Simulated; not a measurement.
# Geometry relaxation of P₂N₃

The run: geometry relaxation of P₂N₃, multiplicity 2, SMILES [N]1N=PP=N1. Method and program: UKS PBE-D4/def2-SVPD.

The geometry comes from this level: GFN2-xTB. Figures and captions count atoms from 1; the log counts them from 0 in places.

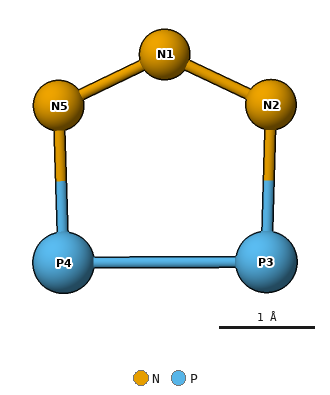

*The structure as given in the input (ball-and-stick view, seen on its broad side; atoms are numbered from 1 in the order of the input).*

Bond lengths as drawn: N–N 1.24 to 1.25 Å, N–P 1.66 Å and P–P 2.15 Å.

The input:
```yaml
crystal:
  periodic: [false, false, false]
  atoms:
    - { symbol: "N", position_ang: [-0.07312, -1.41863, -0.27698] }
    - { symbol: "N", position_ang: [1.07815, -0.9488, -0.19743] }
    - { symbol: P, position_ang: [1.1108, 0.67527, 0.12054] }
    - { symbol: P, position_ang: [-1.03675, 0.77647, 0.16322] }
    - { symbol: "N", position_ang: [-1.16954, -0.84288, -0.15278] }
magnetization:
  spin_polarized: true
  initial_magnetization: 1
basis:
  gaussian: { orbitals: def2-SVPD }
hamiltonian:
  xc: pbe
  dispersion: d4
relax:
  f_tol: 0.03
  max_steps: 200
```

Launch command:
```bash
dft run input.yaml --threads 4 --pin off --max-ram 10240MiB --backend cpu --events-out ev --progress --plain --runs-dir out
```

Output:
```
The last accepted step is kept in [file] (removed where the run ends without a failure and the disk answers)
Engine: dft, x86_64-unknown-linux-gnu
Functional definition: PBE
  parameter kappa = 0.804
  parameter beta = 0.06672455060314922
  exchange = pbe_x(kappa = kappa, mu = beta*pi^2/3)
  correlation = pbe_c(beta = beta)
991 factors; their error is unknown
mean field evaluation 1: about -23011.0010 eV, gradient 4.6e1 eV
mean field evaluation 2: about -22832.8260 eV, gradient 1.7e2 eV
mean field evaluation 4: about -23020.9961 eV, gradient 2.0e1 eV
mean field evaluation 8: about -23022.8614 eV, gradient 5.9e-1 eV
mean field evaluation 16: about -23022.8126 eV, gradient 4.2e-4 eV
mean field evaluation 32: about -23021.2589 eV, gradient 4.5e0 eV
mean field -23022.81260338 eV, -846.0727577512 hartree, gradient 4.6e-5 eV, S^2 0.753125; 3 other end points of the search recorded, 0 dependent functions left out
the calculation of the forces begins
reference -23022.81263864 eV, -846.0727590473 hartree; 26, 25 occupied and 82, 83 virtual orbitals, 991 factors
relax step   1: F+E_penalty+E_count = -23023.01285447 eV  Δ(F+E_penalty+E_count) = +0.000e0 eV  max|allowed force component| = 2.025e0 eV/Å  Δτ_max = 0.0000 Å  (93 SCF iters, accepted)
these checks for a lower state are left out or cut short: starts, cluster_reference, orbital_swaps, neighbouring_geometries, increment
991 factors; their error is unknown
mean field -23022.91619244 eV, -846.0765645790 hartree, gradient 2.5e-5 eV, S^2 0.753158; 0 other end points of the search recorded, 0 dependent functions left out
the calculation of the forces begins
reference -23022.91622798 eV, -846.0765658852 hartree; 26, 25 occupied and 82, 83 virtual orbitals, 991 factors
relax step   2: F+E_penalty+E_count = -23023.11649013 eV  Δ(F+E_penalty+E_count) = -1.036e-1 eV  max|allowed force component| = 1.072e0 eV/Å  Δτ_max = 0.0238 Å  (40 SCF iters, accepted)
these checks for a lower state are left out or cut short: starts, cluster_reference, orbital_swaps, neighbouring_geometries, increment
991 factors; their error is unknown
mean field -23022.96188100 eV, -846.0782436027 hartree, gradient 2.5e-5 eV, S^2 0.753127; 0 other end points of the search recorded, 0 dependent functions left out
the calculation of the forces begins
reference -23022.96191680 eV, -846.0782449183 hartree; 26, 25 occupied and 82, 83 virtual orbitals, 991 factors
relax step   3: F+E_penalty+E_count = -23023.16188322 eV  Δ(F+E_penalty+E_count) = -4.539e-2 eV  max|allowed force component| = 4.997e-1 eV/Å  Δτ_max = 0.0206 Å  (39 SCF iters, accepted)
these checks for a lower state are left out or cut short: starts, cluster_reference, orbital_swaps, neighbouring_geometries, increment
991 factors; their error is unknown
mean field -23022.96948954 eV, -846.0785232112 hartree, gradient 1.8e-5 eV, S^2 0.753341; 0 other end points of the search recorded, 0 dependent functions left out
the calculation of the forces begins
reference -23022.96952516 eV, -846.0785245204 hartree; 26, 25 occupied and 82, 83 virtual orbitals, 991 factors
relax step   4: F+E_penalty+E_count = -23023.16906901 eV  Δ(F+E_penalty+E_count) = -7.186e-3 eV  max|allowed force component| = 8.082e-1 eV/Å  Δτ_max = 0.0409 Å  (43 SCF iters, accepted)
these checks for a lower state are left out or cut short: starts, cluster_reference, orbital_swaps, neighbouring_geometries, increment
991 factors; their error is unknown
mean field -23022.98267741 eV, -846.0790078568 hartree, gradient 2.3e-5 eV, S^2 0.753247; 0 other end points of the search recorded, 0 dependent functions left out
the calculation of the forces begins
reference -23022.98271313 eV, -846.0790091694 hartree; 26, 25 occupied and 82, 83 virtual orbitals, 991 factors
relax step   5: F+E_penalty+E_count = -23023.18241955 eV  Δ(F+E_penalty+E_count) = -1.335e-2 eV  max|allowed force component| = 4.410e-2 eV/Å  Δτ_max = 0.0224 Å  (40 SCF iters, accepted)
these checks for a lower state are left out or cut short: starts, cluster_reference, orbital_swaps, neighbouring_geometries, increment
991 factors; their error is unknown
mean field evaluation 64: about -23023.0312 eV, gradient 4.6e-1 eV
mean field -23022.98284805 eV, -846.0790141277 hartree, gradient 1.8e-5 eV, S^2 0.753265; 0 other end points of the search recorded, 0 dependent functions left out
the calculation of the forces begins
reference -23022.98288375 eV, -846.0790154395 hartree; 26, 25 occupied and 82, 83 virtual orbitals, 991 factors
relax step   6: F+E_penalty+E_count = -23023.18258031 eV  Δ(F+E_penalty+E_count) = -1.608e-4 eV  max|allowed force component| = 1.137e-2 eV/Å  Δτ_max = 0.0033 Å  (39 SCF iters, accepted)
991 factors; their error is unknown
mean field evaluation 96: about -23019.9498 eV, gradient 1.7e1 eV
```

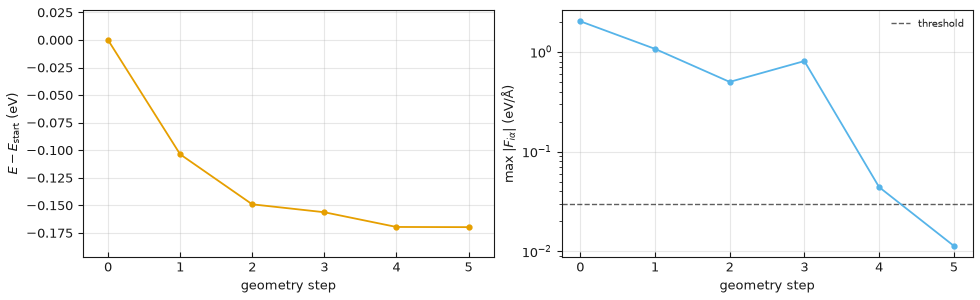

*Progress of the relaxation, step by step (the first geometry is step 0 here and step 1 in the log).*

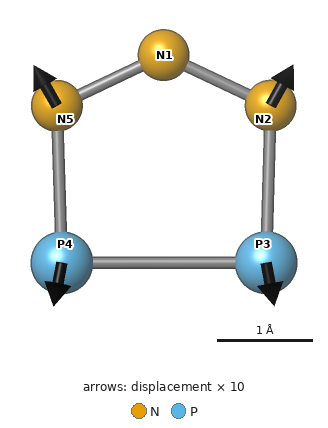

*The starting structure with the displacements as black arrows, magnified 10 times (ball-and-stick view, seen at a tilt). The two geometries are laid on each other by the best rigid fit.*

The largest moves after the best rigid fit, 0.050 Å, are those of N2 and N5. Largest moves by element: N 0.050 Å, P 0.047 Å. Among the contacts that change: N2–P3 1.655 → 1.745 Å, P3–P4 2.150 → 2.168 Å, N1–N5 1.245 → 1.252 Å, N1–N2 1.246 → 1.252 Å. Among the angles that change: N2–N1–N5 129.3° → 133.4°, N1–N5–P4 113.6° → 111.2°. The energy falls by 0.170 eV in 5 geometry steps. Largest force component: 2 eV/Å at the start, 0.011 eV/Å at the end. (Atoms are counted from 1 in the order of the input.)

```
mean field -23022.98284805 eV, -846.0790141277 hartree, gradient 2.4e-5 eV, S^2 0.753265; 4 other end points of the search recorded, 0 dependent functions left out
the calculation of the forces begins
reference -23022.98288375 eV, -846.0790154395 hartree; 26, 25 occupied and 82, 83 virtual orbitals, 991 factors
Total energy: -23023.18261601 eV, -846.0863554645 hartree
Atom 0 at    -0.072834    -1.423990    -0.278191 Å, force    -0.003942    -0.000584    -0.000074 eV/Å
Atom 1 at     1.100185    -0.992434    -0.207456 Å, force    -0.002341    -0.000119     0.010884 eV/Å
Atom 2 at     1.121753     0.719687     0.130482 Å, force     0.006707     0.003414    -0.010934 eV/Å
Atom 3 at    -1.043354     0.822486     0.170900 Å, force    -0.003698    -0.001029     0.011366 eV/Å
Atom 4 at    -1.196210    -0.884320    -0.159166 Å, force     0.003274    -0.001682    -0.011242 eV/Å
Dipole moment:     0.010550     0.208648     0.040767 e Å
```

Trajectory as extended XYZ (Å, eV, eV/Å), 6 frames, from step=1 to step=6:
```
5
Properties=species:S:1:pos:R:3:forces:R:3 step=1 energy=-23023.01285
N    -0.0731   -1.4186   -0.2770    0.0147  -0.9608  -0.1891
N     1.0781   -0.9488   -0.1974    0.4905  -1.5472  -0.3080
P     1.1108    0.6753    0.1205    0.7873   1.9460   0.3729
P    -1.0368    0.7765    0.1632   -0.5924   2.0253   0.4031
N    -1.1695   -0.8429   -0.1528   -0.7001  -1.4633  -0.2789
5
Properties=species:S:1:pos:R:3:forces:R:3 step=2 energy=-23023.11649
N    -0.0735   -1.4325   -0.2798    0.0161  -0.0717  -0.0147
N     1.0838   -0.9590   -0.1995    0.1269  -1.0433  -0.2054
P     1.1274    0.6910    0.1234    0.1994   1.0621   0.2059
P    -1.0522    0.7942    0.1668   -0.0864   1.0715   0.2109
N    -1.1760   -0.8522   -0.1545   -0.2560  -1.0186  -0.1967
5
Properties=species:S:1:pos:R:3:forces:R:3 step=3 energy=-23023.16188
N    -0.0740   -1.4429   -0.2818    0.0403   0.4997   0.0972
N     1.0867   -0.9730   -0.2022    0.0568  -0.4911  -0.0969
P     1.1345    0.7100    0.1270   -0.1530   0.2386   0.0486
P    -1.0567    0.8132    0.1706    0.1732   0.2316   0.0432
N    -1.1809   -0.8660   -0.1571   -0.1174  -0.4787  -0.0921
5
Properties=species:S:1:pos:R:3:forces:R:3 step=4 energy=-23023.16907
N    -0.0714   -1.4028   -0.2741   -0.0710  -0.8082  -0.1574
N     1.1069   -0.9947   -0.2070    0.0178   0.1027   0.0231
P     1.1294    0.7099    0.1275   -0.1434   0.3302   0.0628
P    -1.0528    0.8137    0.1703    0.1953   0.2993   0.0601
N    -1.2025   -0.8847   -0.1601    0.0014   0.0760   0.0115
5
Properties=species:S:1:pos:R:3:forces:R:3 step=5 energy=-23023.18242
N    -0.0730   -1.4247   -0.2783    0.0064   0.0090   0.0017
N     1.0991   -0.9910   -0.2053    0.0139  -0.0318  -0.0104
P     1.1243    0.7190    0.1284   -0.0441   0.0224   0.0092
P    -1.0455    0.8208    0.1725    0.0406   0.0304   0.0012
N    -1.1954   -0.8827   -0.1607   -0.0168  -0.0300  -0.0017
5
Properties=species:S:1:pos:R:3:forces:R:3 step=6 energy=-23023.18258
N    -0.0728   -1.4240   -0.2782   -0.0039  -0.0006  -0.0001
N     1.1002   -0.9924   -0.2075   -0.0023  -0.0001   0.0109
P     1.1218    0.7197    0.1305    0.0067   0.0034  -0.0109
P    -1.0434    0.8225    0.1709   -0.0037  -0.0010   0.0114
N    -1.1962   -0.8843   -0.1592    0.0033  -0.0017  -0.0112
```

Results in brief:

| quantity | value |
| --- | --- |
| outcome | converged |
| total energy | −23023.1826 eV |
| mean-field energy | −23022.9829 eV |
| ⟨S²⟩ | 0.753 |
| SCF solution under orbital rotations | stable |
| largest force (length of the vector) at the end | 0.013 eV/Å |
| hardware | 4 threads of AMD EPYC (Zen 3), 189 GiB of memory available, shared host |
| wall time | 75 s (CPU time 2 min) |
| peak memory | 0.27 GiB |
